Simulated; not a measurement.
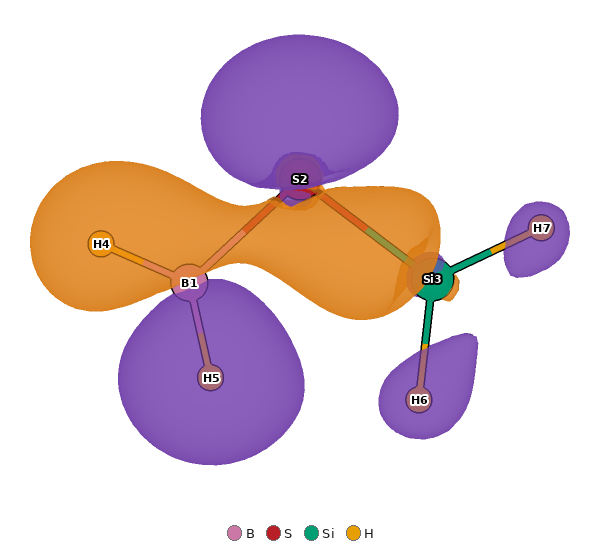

The picture shows: BH$_{4}$SSi (SMILES B[S+]=[SiH2]) (charge +1). The HOMO at ±0.08 Å⁻³ᐟ² (orange and purple are the two phases), seen across its widest extent.

Geometry: PBE0-D3(BJ)/pcseg-1.

The calculation used isolated molecule in a Gaussian basis; Kohn-Sham density functional theory, functional PBE0.

```xyz
7

B    -2.0157    0.4209    0.8173
S    -1.4405   -0.6333   -0.5988
Si   -0.5356   -2.1544    0.4207
H    -2.5924    1.4028    0.4784
H    -1.7929    0.0835    1.9383
H    -0.5003   -2.1520    1.9004
H     0.0767   -3.2470   -0.3652
```

Q: Describe this orbital and give its energy.

A: It lies mainly on S2 (about 40 %), B1 (about 25 %), H5 (about 20 %), H4 (about 10 %) and Si3 (about 10 %); it is symmetric in the molecular plane (an in-plane orbital: σ, lone-pair or in-plane π type). Its energy is −14.65 eV.

The run behind this (7 atoms in its input) took 12 s of wall time on one thread of Intel Xeon at 2.5 GHz (Skylake/Cascade Lake). The host was shared with other jobs. The program was a development build.
